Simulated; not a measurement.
**BH3ClOF: molecular dynamics (part 1 of 4)**

BH3ClOF, computed with RKS B3LYP-D4/def2-SVP.

It belongs to a series of runs on one base structure; here: dynamics from the highest image of the converged band. Figures and captions count atoms from 1; the log counts them from 0 in places.

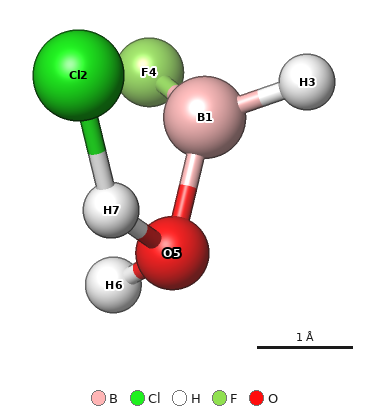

Fig. 1: The structure as given in the input (ball-and-stick view, seen at an oblique angle; atoms are numbered from 1 in the order of the input). Bond lengths as drawn: B–F 1.33 Å, B–H 1.19 Å, B–O 1.49 Å, Cl–H 1.57 Å and H–O 0.97 to 1.22 Å.

Input:
```yaml
crystal:
  periodic: [false, false, false]
  atoms:
    - { symbol: B, position_ang: [0.047609, -0.286365, -0.078196] }
    - { symbol: Cl, position_ang: [-0.050176, 0.160874, 2.140825] }
    - { symbol: H, position_ang: [1.0562, 0.253041, -0.423899] }
    - { symbol: F, position_ang: [-1.130517, -0.002794, -0.625318] }
    - { symbol: O, position_ang: [0.164147, -1.712469, 0.351573] }
    - { symbol: H, position_ang: [-0.666411, -2.188369, 0.179111] }
    - { symbol: H, position_ang: [0.116045, -1.253517, 1.481605] }
basis:
  gaussian: { orbitals: def2-SVP }
hamiltonian:
  xc: b3lyp
  dispersion: d4
md:
  timestep: 0.5
  n_steps: 200
  ensemble: nve
  temperature: 300.0
  initial_velocities: maxwell_boltzmann
  seed: 6759
```

Machine: 1 thread of Arm Neoverse V2, 24 GiB of memory available, shared host.

Run as:
```bash
dft run input.yaml --threads 1 --pin off --max-ram 2048MiB --backend cpu --events-out ev --progress --plain --runs-dir out
```

What the program printed:
```
Engine: dft, aarch64-unknown-linux-gnu
Functional definition: B3LYP
  parameter a0 = 0.2
  parameter ax = 0.72
  parameter ac = 0.81
  exchange = (1 - a0 - ax)*slater_x + ax*b88_x + a0*exact_x
  correlation = (1 - ac)*vwn_rpa_c + ac*lyp_c
784 factors; integrals over basis functions are off by at most 3.4e-4 eV
mean field evaluation 1: about -18003.0023 eV, gradient 4.5e1 eV
mean field evaluation 2: about -17999.1203 eV, gradient 6.6e1 eV
mean field evaluation 4: about -18006.2578 eV, gradient 1.8e0 eV
mean field evaluation 8: about -18006.2984 eV, gradient 3.2e-2 eV
mean field -18006.29838488 eV, -661.7192605368 hartree, gradient 1.1e-5 eV, S^2 0.000000; 0 other end points of the search recorded, 0 dependent functions left out
the calculation of the forces begins
reference -18006.29857837 eV, -661.7192676476 hartree; 21, 21 occupied and 54, 54 virtual orbitals, 784 factors
md step     0: t =     0.00 fs  T =   300.0 K  F+E_penalty+E_count = -18006.47276104 eV  E_kin = 0.193890 eV  conserved = -18006.27887104 eV  (26 SCF iters)
these checks for a lower state are left out or cut short: starts, cluster_reference, orbital_swaps, neighbouring_geometries, increment
784 factors; integrals over basis functions are off by at most 3.4e-4 eV
mean field evaluation 16: about -18006.2561 eV, gradient 1.1e0 eV
mean field -18006.29274243 eV, -661.7190531805 hartree, gradient 8.4e-6 eV, S^2 0.000000; 0 other end points of the search recorded, 0 dependent functions left out
the calculation of the forces begins
reference -18006.29293611 eV, -661.7190602982 hartree; 21, 21 occupied and 54, 54 virtual orbitals, 784 factors
md step     1: t =     0.50 fs  T =   291.5 K  F+E_penalty+E_count = -18006.46708492 eV  E_kin = 0.188379 eV  conserved = -18006.27870573 eV  (31 SCF iters, 3 dispersion substeps)
[... from here on the SCF iterations and repeated set-up lines of each step are left out, up to the last step ...]
md step     2: t =     1.00 fs  T =   269.3 K  F+E_penalty+E_count = -18006.45244715 eV  E_kin = 0.174066 eV  conserved = -18006.27838106 eV  (32 SCF iters, 3 dispersion substeps)
md step     3: t =     1.50 fs  T =   241.0 K  F+E_penalty+E_count = -18006.43380688 eV  E_kin = 0.155767 eV  conserved = -18006.27803994 eV  (31 SCF iters, 3 dispersion substeps)
md step     4: t =     2.00 fs  T =   214.6 K  F+E_penalty+E_count = -18006.41648650 eV  E_kin = 0.138693 eV  conserved = -18006.27779308 eV  (31 SCF iters, 3 dispersion substeps)
md step     5: t =     2.50 fs  T =   196.0 K  F+E_penalty+E_count = -18006.40437912 eV  E_kin = 0.126675 eV  conserved = -18006.27770366 eV  (32 SCF iters, 3 dispersion substeps)
md step     6: t =     3.00 fs  T =   187.4 K  F+E_penalty+E_count = -18006.39889461 eV  E_kin = 0.121104 eV  conserved = -18006.27779037 eV  (32 SCF iters, 3 dispersion substeps)
md step     7: t =     3.50 fs  T =   186.6 K  F+E_penalty+E_count = -18006.39865367 eV  E_kin = 0.120626 eV  conserved = -18006.27802720 eV  (31 SCF iters, 3 dispersion substeps)
md step     8: t =     4.00 fs  T =   188.2 K  F+E_penalty+E_count = -18006.39994316 eV  E_kin = 0.121606 eV  conserved = -18006.27833685 eV  (31 SCF iters, 3 dispersion substeps)
md step     9: t =     4.50 fs  T =   184.8 K  F+E_penalty+E_count = -18006.39801014 eV  E_kin = 0.119422 eV  conserved = -18006.27858841 eV  (31 SCF iters, 3 dispersion substeps)
md step    10: t =     5.00 fs  T =   171.0 K  F+E_penalty+E_count = -18006.38915367 eV  E_kin = 0.110525 eV  conserved = -18006.27862873 eV  (31 SCF iters, 3 dispersion substeps)
md step    11: t =     5.50 fs  T =   146.5 K  F+E_penalty+E_count = -18006.37304913 eV  E_kin = 0.094680 eV  conserved = -18006.27836952 eV  (31 SCF iters, 3 dispersion substeps)
md step    12: t =     6.00 fs  T =   117.7 K  F+E_penalty+E_count = -18006.35394394 eV  E_kin = 0.076045 eV  conserved = -18006.27789879 eV  (31 SCF iters, 3 dispersion substeps)
md step    13: t =     6.50 fs  T =    95.4 K  F+E_penalty+E_count = -18006.33915309 eV  E_kin = 0.061659 eV  conserved = -18006.27749395 eV  (25 SCF iters, 3 dispersion substeps)
md step    14: t =     7.00 fs  T =    88.8 K  F+E_penalty+E_count = -18006.33484346 eV  E_kin = 0.057406 eV  conserved = -18006.27743732 eV  (23 SCF iters, 3 dispersion substeps)
md step    15: t =     7.50 fs  T =    99.2 K  F+E_penalty+E_count = -18006.34187752 eV  E_kin = 0.064112 eV  conserved = -18006.27776523 eV  (24 SCF iters, 3 dispersion substeps)
md step    16: t =     8.00 fs  T =   119.2 K  F+E_penalty+E_count = -18006.35527693 eV  E_kin = 0.077042 eV  conserved = -18006.27823454 eV  (31 SCF iters, 3 dispersion substeps)
md step    17: t =     8.50 fs  T =   138.1 K  F+E_penalty+E_count = -18006.36777853 eV  E_kin = 0.089231 eV  conserved = -18006.27854754 eV  (26 SCF iters, 3 dispersion substeps)
md step    18: t =     9.00 fs  T =   148.1 K  F+E_penalty+E_count = -18006.37431431 eV  E_kin = 0.095744 eV  conserved = -18006.27857050 eV  (32 SCF iters, 3 dispersion substeps)
md step    19: t =     9.50 fs  T =   148.3 K  F+E_penalty+E_count = -18006.37419264 eV  E_kin = 0.095833 eV  conserved = -18006.27835949 eV  (32 SCF iters, 3 dispersion substeps)
md step    20: t =    10.00 fs  T =   142.9 K  F+E_penalty+E_count = -18006.37041930 eV  E_kin = 0.092361 eV  conserved = -18006.27805816 eV  (32 SCF iters, 3 dispersion substeps)
md step    21: t =    10.50 fs  T =   138.9 K  F+E_penalty+E_count = -18006.36755534 eV  E_kin = 0.089754 eV  conserved = -18006.27780130 eV  (32 SCF iters, 3 dispersion substeps)
md step    22: t =    11.00 fs  T =   142.2 K  F+E_penalty+E_count = -18006.36958695 eV  E_kin = 0.091913 eV  conserved = -18006.27767441 eV  (32 SCF iters, 3 dispersion substeps)
md step    23: t =    11.50 fs  T =   156.0 K  F+E_penalty+E_count = -18006.37850937 eV  E_kin = 0.100797 eV  conserved = -18006.27771228 eV  (31 SCF iters, 3 dispersion substeps)
md step    24: t =    12.00 fs  T =   179.2 K  F+E_penalty+E_count = -18006.39372509 eV  E_kin = 0.115818 eV  conserved = -18006.27790666 eV  (31 SCF iters, 3 dispersion substeps)
md step    25: t =    12.50 fs  T =   207.3 K  F+E_penalty+E_count = -18006.41217966 eV  E_kin = 0.133974 eV  conserved = -18006.27820607 eV  (31 SCF iters, 3 dispersion substeps)
md step    26: t =    13.00 fs  T =   233.2 K  F+E_penalty+E_count = -18006.42922934 eV  E_kin = 0.150718 eV  conserved = -18006.27851144 eV  (32 SCF iters, 3 dispersion substeps)
md step    27: t =    13.50 fs  T =   250.0 K  F+E_penalty+E_count = -18006.44026530 eV  E_kin = 0.161581 eV  conserved = -18006.27868479 eV  (32 SCF iters, 3 dispersion substeps)
md step    28: t =    14.00 fs  T =   254.2 K  F+E_penalty+E_count = -18006.44286731 eV  E_kin = 0.164264 eV  conserved = -18006.27860304 eV  (31 SCF iters, 3 dispersion substeps)
md step    29: t =    14.50 fs  T =   248.1 K  F+E_penalty+E_count = -18006.43860308 eV  E_kin = 0.160345 eV  conserved = -18006.27825831 eV  (31 SCF iters, 3 dispersion substeps)
md step    30: t =    15.00 fs  T =   240.1 K  F+E_penalty+E_count = -18006.43298026 eV  E_kin = 0.155146 eV  conserved = -18006.27783429 eV  (31 SCF iters, 3 dispersion substeps)
md step    31: t =    15.50 fs  T =   239.7 K  F+E_penalty+E_count = -18006.43256981 eV  E_kin = 0.154940 eV  conserved = -18006.27762946 eV  (30 SCF iters, 3 dispersion substeps)
md step    32: t =    16.00 fs  T =   251.8 K  F+E_penalty+E_count = -18006.44057087 eV  E_kin = 0.162749 eV  conserved = -18006.27782166 eV  (31 SCF iters, 3 dispersion substeps)
md step    33: t =    16.50 fs  T =   272.2 K  F+E_penalty+E_count = -18006.45423249 eV  E_kin = 0.175935 eV  conserved = -18006.27829750 eV  (31 SCF iters, 3 dispersion substeps)
md step    34: t =    17.00 fs  T =   290.5 K  F+E_penalty+E_count = -18006.46651948 eV  E_kin = 0.187770 eV  conserved = -18006.27874947 eV  (26 SCF iters, 3 dispersion substeps)
md step    35: t =    17.50 fs  T =   296.7 K  F+E_penalty+E_count = -18006.47065747 eV  E_kin = 0.191734 eV  conserved = -18006.27892308 eV  (30 SCF iters, 3 dispersion substeps)
md step    36: t =    18.00 fs  T =   286.6 K  F+E_penalty+E_count = -18006.46401404 eV  E_kin = 0.185256 eV  conserved = -18006.27875840 eV  (31 SCF iters, 3 dispersion substeps)
md step    37: t =    18.50 fs  T =   264.2 K  F+E_penalty+E_count = -18006.44913463 eV  E_kin = 0.170773 eV  conserved = -18006.27836129 eV  (31 SCF iters, 3 dispersion substeps)
md step    38: t =    19.00 fs  T =   238.7 K  F+E_penalty+E_count = -18006.43220363 eV  E_kin = 0.154295 eV  conserved = -18006.27790885 eV  (30 SCF iters, 3 dispersion substeps)
md step    39: t =    19.50 fs  T =   220.9 K  F+E_penalty+E_count = -18006.42031139 eV  E_kin = 0.142739 eV  conserved = -18006.27757195 eV  (30 SCF iters, 3 dispersion substeps)
md step    40: t =    20.00 fs  T =   218.6 K  F+E_penalty+E_count = -18006.41876354 eV  E_kin = 0.141298 eV  conserved = -18006.27746559 eV  (31 SCF iters, 3 dispersion substeps)
md step    41: t =    20.50 fs  T =   234.6 K  F+E_penalty+E_count = -18006.42925082 eV  E_kin = 0.151629 eV  conserved = -18006.27762197 eV  (31 SCF iters, 3 dispersion substeps)
md step    42: t =    21.00 fs  T =   265.1 K  F+E_penalty+E_count = -18006.44932850 eV  E_kin = 0.171341 eV  conserved = -18006.27798715 eV  (31 SCF iters, 3 dispersion substeps)
md step    43: t =    21.50 fs  T =   301.4 K  F+E_penalty+E_count = -18006.47325445 eV  E_kin = 0.194810 eV  conserved = -18006.27844435 eV  (31 SCF iters, 3 dispersion substeps)
md step    44: t =    22.00 fs  T =   332.7 K  F+E_penalty+E_count = -18006.49384846 eV  E_kin = 0.215004 eV  conserved = -18006.27884455 eV  (30 SCF iters, 3 dispersion substeps)
md step    45: t =    22.50 fs  T =   349.4 K  F+E_penalty+E_count = -18006.50488353 eV  E_kin = 0.225848 eV  conserved = -18006.27903591 eV  (31 SCF iters, 3 dispersion substeps)
md step    46: t =    23.00 fs  T =   347.5 K  F+E_penalty+E_count = -18006.50348648 eV  E_kin = 0.224579 eV  conserved = -18006.27890750 eV  (31 SCF iters, 3 dispersion substeps)
md step    47: t =    23.50 fs  T =   330.1 K  F+E_penalty+E_count = -18006.49178893 eV  E_kin = 0.213323 eV  conserved = -18006.27846636 eV  (31 SCF iters, 3 dispersion substeps)
md step    48: t =    24.00 fs  T =   307.6 K  F+E_penalty+E_count = -18006.47668552 eV  E_kin = 0.198789 eV  conserved = -18006.27789676 eV  (31 SCF iters, 3 dispersion substeps)
md step    49: t =    24.50 fs  T =   293.1 K  F+E_penalty+E_count = -18006.46692566 eV  E_kin = 0.189425 eV  conserved = -18006.27750089 eV  (31 SCF iters, 3 dispersion substeps)
md step    50: t =    25.00 fs  T =   295.6 K  F+E_penalty+E_count = -18006.46856064 eV  E_kin = 0.191066 eV  conserved = -18006.27749461 eV  (31 SCF iters, 3 dispersion substeps)
md step    51: t =    25.50 fs  T =   315.5 K  F+E_penalty+E_count = -18006.48173628 eV  E_kin = 0.203899 eV  conserved = -18006.27783711 eV  (26 SCF iters, 3 dispersion substeps)
md step    52: t =    26.00 fs  T =   345.0 K  F+E_penalty+E_count = -18006.50124930 eV  E_kin = 0.222962 eV  conserved = -18006.27828693 eV  (30 SCF iters, 3 dispersion substeps)
md step    53: t =    26.50 fs  T =   373.6 K  F+E_penalty+E_count = -18006.52010095 eV  E_kin = 0.241488 eV  conserved = -18006.27861279 eV  (31 SCF iters, 3 dispersion substeps)
md step    54: t =    27.00 fs  T =   393.5 K  F+E_penalty+E_count = -18006.53305593 eV  E_kin = 0.254328 eV  conserved = -18006.27872789 eV  (30 SCF iters, 3 dispersion substeps)
md step    55: t =    27.50 fs  T =   401.5 K  F+E_penalty+E_count = -18006.53816272 eV  E_kin = 0.259499 eV  conserved = -18006.27866374 eV  (30 SCF iters, 3 dispersion substeps)
md step    56: t =    28.00 fs  T =   399.2 K  F+E_penalty+E_count = -18006.53645155 eV  E_kin = 0.257973 eV  conserved = -18006.27847862 eV  (30 SCF iters, 3 dispersion substeps)
md step    57: t =    28.50 fs  T =   391.2 K  F+E_penalty+E_count = -18006.53106244 eV  E_kin = 0.252851 eV  conserved = -18006.27821147 eV  (30 SCF iters, 3 dispersion substeps)
md step    58: t =    29.00 fs  T =   384.7 K  F+E_penalty+E_count = -18006.52651190 eV  E_kin = 0.248605 eV  conserved = -18006.27790683 eV  (31 SCF iters, 3 dispersion substeps)
md step    59: t =    29.50 fs  T =   387.0 K  F+E_penalty+E_count = -18006.52780029 eV  E_kin = 0.250133 eV  conserved = -18006.27766733 eV  (31 SCF iters, 3 dispersion substeps)
md step    60: t =    30.00 fs  T =   403.9 K  F+E_penalty+E_count = -18006.53870591 eV  E_kin = 0.261057 eV  conserved = -18006.27764874 eV  (31 SCF iters, 3 dispersion substeps)
md step    61: t =    30.50 fs  T =   435.6 K  F+E_penalty+E_count = -18006.55945421 eV  E_kin = 0.281502 eV  conserved = -18006.27795193 eV  (30 SCF iters, 3 dispersion substeps)
md step    62: t =    31.00 fs  T =   474.8 K  F+E_penalty+E_count = -18006.58536525 eV  E_kin = 0.306878 eV  conserved = -18006.27848730 eV  (30 SCF iters, 3 dispersion substeps)
md step    63: t =    31.50 fs  T =   509.7 K  F+E_penalty+E_count = -18006.60835987 eV  E_kin = 0.329393 eV  conserved = -18006.27896662 eV  (30 SCF iters, 3 dispersion substeps)
md step    64: t =    32.00 fs  T =   529.6 K  F+E_penalty+E_count = -18006.62132923 eV  E_kin = 0.342250 eV  conserved = -18006.27907900 eV  (30 SCF iters, 3 dispersion substeps)
md step    65: t =    32.50 fs  T =   532.2 K  F+E_penalty+E_count = -18006.62271910 eV  E_kin = 0.343985 eV  conserved = -18006.27873418 eV  (30 SCF iters, 3 dispersion substeps)
md step    66: t =    33.00 fs  T =   525.5 K  F+E_penalty+E_count = -18006.61776983 eV  E_kin = 0.339600 eV  conserved = -18006.27816936 eV  (31 SCF iters, 3 dispersion substeps)
md step    67: t =    33.50 fs  T =   521.7 K  F+E_penalty+E_count = -18006.61494420 eV  E_kin = 0.337159 eV  conserved = -18006.27778508 eV  (30 SCF iters, 3 dispersion substeps)
md step    68: t =    34.00 fs  T =   529.5 K  F+E_penalty+E_count = -18006.62002916 eV  E_kin = 0.342218 eV  conserved = -18006.27781108 eV  (31 SCF iters, 3 dispersion substeps)
md step    69: t =    34.50 fs  T =   548.6 K  F+E_penalty+E_count = -18006.63271288 eV  E_kin = 0.354578 eV  conserved = -18006.27813526 eV  (25 SCF iters, 3 dispersion substeps)
md step    70: t =    35.00 fs  T =   571.9 K  F+E_penalty+E_count = -18006.64810634 eV  E_kin = 0.369640 eV  conserved = -18006.27846619 eV  (31 SCF iters, 3 dispersion substeps)
md step    71: t =    35.50 fs  T =   591.6 K  F+E_penalty+E_count = -18006.66098900 eV  E_kin = 0.382382 eV  conserved = -18006.27860748 eV  (31 SCF iters, 3 dispersion substeps)
md step    72: t =    36.00 fs  T =   603.9 K  F+E_penalty+E_count = -18006.66885844 eV  E_kin = 0.390300 eV  conserved = -18006.27855797 eV  (30 SCF iters, 3 dispersion substeps)
md step    73: t =    36.50 fs  T =   609.2 K  F+E_penalty+E_count = -18006.67216930 eV  E_kin = 0.393744 eV  conserved = -18006.27842543 eV  (30 SCF iters, 3 dispersion substeps)
md step    74: t =    37.00 fs  T =   610.5 K  F+E_penalty+E_count = -18006.67285575 eV  E_kin = 0.394551 eV  conserved = -18006.27830505 eV  (29 SCF iters, 3 dispersion substeps)
md step    75: t =    37.50 fs  T =   610.7 K  F+E_penalty+E_count = -18006.67291645 eV  E_kin = 0.394699 eV  conserved = -18006.27821781 eV  (29 SCF iters, 3 dispersion substeps)
md step    76: t =    38.00 fs  T =   612.5 K  F+E_penalty+E_count = -18006.67400733 eV  E_kin = 0.395878 eV  conserved = -18006.27812945 eV  (31 SCF iters, 3 dispersion substeps)
md step    77: t =    38.50 fs  T =   618.6 K  F+E_penalty+E_count = -18006.67781543 eV  E_kin = 0.399795 eV  conserved = -18006.27802022 eV  (30 SCF iters, 3 dispersion substeps)
md step    78: t =    39.00 fs  T =   631.7 K  F+E_penalty+E_count = -18006.68620949 eV  E_kin = 0.408258 eV  conserved = -18006.27795191 eV  (30 SCF iters, 3 dispersion substeps)
md step    79: t =    39.50 fs  T =   653.3 K  F+E_penalty+E_count = -18006.70025568 eV  E_kin = 0.422208 eV  conserved = -18006.27804812 eV  (31 SCF iters, 3 dispersion substeps)
md step    80: t =    40.00 fs  T =   681.0 K  F+E_penalty+E_count = -18006.71847494 eV  E_kin = 0.440118 eV  conserved = -18006.27835723 eV  (30 SCF iters, 3 dispersion substeps)
md step    81: t =    40.50 fs  T =   708.0 K  F+E_penalty+E_count = -18006.73631633 eV  E_kin = 0.457593 eV  conserved = -18006.27872321 eV  (30 SCF iters, 3 dispersion substeps)
md step    82: t =    41.00 fs  T =   726.8 K  F+E_penalty+E_count = -18006.74856154 eV  E_kin = 0.469703 eV  conserved = -18006.27885903 eV  (29 SCF iters, 3 dispersion substeps)
md step    83: t =    41.50 fs  T =   734.7 K  F+E_penalty+E_count = -18006.75345701 eV  E_kin = 0.474836 eV  conserved = -18006.27862144 eV  (29 SCF iters, 3 dispersion substeps)
md step    84: t =    42.00 fs  T =   737.2 K  F+E_penalty+E_count = -18006.75464937 eV  E_kin = 0.476447 eV  conserved = -18006.27820201 eV  (29 SCF iters, 3 dispersion substeps)
md step    85: t =    42.50 fs  T =   743.2 K  F+E_penalty+E_count = -18006.75832905 eV  E_kin = 0.480358 eV  conserved = -18006.27797115 eV  (29 SCF iters, 3 dispersion substeps)
md step    86: t =    43.00 fs  T =   757.8 K  F+E_penalty+E_count = -18006.76788438 eV  E_kin = 0.489777 eV  conserved = -18006.27810775 eV  (26 SCF iters, 3 dispersion substeps)
md step    87: t =    43.50 fs  T =   778.0 K  F+E_penalty+E_count = -18006.78127779 eV  E_kin = 0.502830 eV  conserved = -18006.27844802 eV  (31 SCF iters, 3 dispersion substeps)
md step    88: t =    44.00 fs  T =   796.3 K  F+E_penalty+E_count = -18006.79332846 eV  E_kin = 0.514627 eV  conserved = -18006.27870162 eV  (30 SCF iters, 3 dispersion substeps)
md step    89: t =    44.50 fs  T =   806.5 K  F+E_penalty+E_count = -18006.79995797 eV  E_kin = 0.521232 eV  conserved = -18006.27872573 eV  (30 SCF iters, 3 dispersion substeps)
md step    90: t =    45.00 fs  T =   807.5 K  F+E_penalty+E_count = -18006.80045985 eV  E_kin = 0.521882 eV  conserved = -18006.27857792 eV  (30 SCF iters, 3 dispersion substeps)
md step    91: t =    45.50 fs  T =   802.2 K  F+E_penalty+E_count = -18006.79683766 eV  E_kin = 0.518442 eV  conserved = -18006.27839563 eV  (30 SCF iters, 3 dispersion substeps)
md step    92: t =    46.00 fs  T =   794.6 K  F+E_penalty+E_count = -18006.79182928 eV  E_kin = 0.513555 eV  conserved = -18006.27827417 eV  (30 SCF iters, 3 dispersion substeps)
md step    93: t =    46.50 fs  T =   787.9 K  F+E_penalty+E_count = -18006.78744403 eV  E_kin = 0.509223 eV  conserved = -18006.27822125 eV  (31 SCF iters, 3 dispersion substeps)
md step    94: t =    47.00 fs  T =   783.8 K  F+E_penalty+E_count = -18006.78474253 eV  E_kin = 0.506553 eV  conserved = -18006.27818973 eV  (31 SCF iters, 3 dispersion substeps)
md step    95: t =    47.50 fs  T =   783.3 K  F+E_penalty+E_count = -18006.78441458 eV  E_kin = 0.506260 eV  conserved = -18006.27815485 eV  (31 SCF iters, 3 dispersion substeps)
md step    96: t =    48.00 fs  T =   787.4 K  F+E_penalty+E_count = -18006.78704113 eV  E_kin = 0.508866 eV  conserved = -18006.27817521 eV  (31 SCF iters, 3 dispersion substeps)
md step    97: t =    48.50 fs  T =   795.1 K  F+E_penalty+E_count = -18006.79221819 eV  E_kin = 0.513865 eV  conserved = -18006.27835368 eV  (31 SCF iters, 3 dispersion substeps)
md step    98: t =    49.00 fs  T =   802.3 K  F+E_penalty+E_count = -18006.79720657 eV  E_kin = 0.518526 eV  conserved = -18006.27868103 eV  (31 SCF iters, 3 dispersion substeps)
md step    99: t =    49.50 fs  T =   802.1 K  F+E_penalty+E_count = -18006.79730867 eV  E_kin = 0.518379 eV  conserved = -18006.27892933 eV  (31 SCF iters, 3 dispersion substeps)
```

Cost: the B3LYP-D4/def2-SVP dynamics run behind this (7 atoms in its input) took 7.8 min (wall time) on one thread of Arm Neoverse V2. The machine was shared, so the time is rough. The program was a development build.
